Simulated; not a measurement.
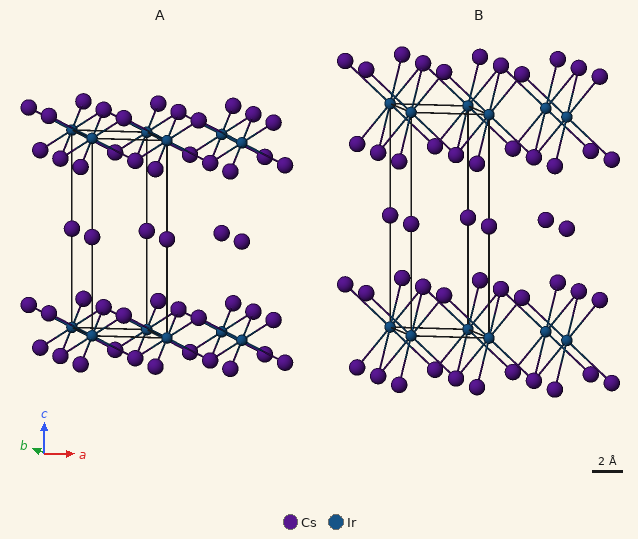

Two geometries of crystalline Cs3Ir (a generated structure, set up in P-3m1) (coarse preliminary run), drawn at one scale. One is the start of a relaxation, the other its converged end. The picture is a ball-and-stick view of the cell of the calculation, repeated 2 × 1 × 1 with one cell outlined, seen slightly off an axis.

All numbers below come from DFT PBE, scalar-relativistic, plane waves, PAW. Set-up: plane-wave cutoff 420 eV; k-point mesh 6 × 6 × 1; occupations gaussian; smearing width 0.1 eV; no spin polarisation; cell and atoms relaxed; force threshold 0.04 eV/Å; at most 70 steps.

Which of the two is the end point?

Answer. Structure A is the relaxed one. The largest moves relative to the cell, 1.02 Å, are those of Cs atoms. Ir stays in place. The volume changes by −18.3 %, with a = b 5.405 → 5.197 Å (−3.8 %), c 15.083 → 13.326 Å (−11.6 %). Among the contacts that change: Cs–Ir 4.310 → 3.402 Å. Bond angles that change, for instance: Cs–Ir–Cs 77.7° → 99.6°, Ir–Cs–Ir 77.7° → 99.6°, Cs–Ir–Cs 102.3° → 80.4°. The space group stays P-3m1 (No. 164). Over 6 accepted moves (7 points after the start) the energy falls by 1.662 eV per cell of the calculation. Largest force component: 0.83 eV/Å at the start, 0.0033 eV/Å at the end. Pressure: −0.97 GPa at the start and 0.10 GPa at the end. The SCF was repeated once at an unchanged geometry on a basis and grid sized afresh for the cell, which shifted the energy by 1.7 meV per cell of the calculation at most.

Time and hardware: the PBE cell relaxation behind this (4 atoms in its input) took 36 s (wall time) on one thread of Arm Neoverse V2, with a peak memory of 0.56 GiB. Command: `dft run input.yaml --threads 1 --pin off --max-ram 2560MiB --backend cpu --events-out ev --progress --plain --runs-dir out`. The host was shared, and the program was a development build.
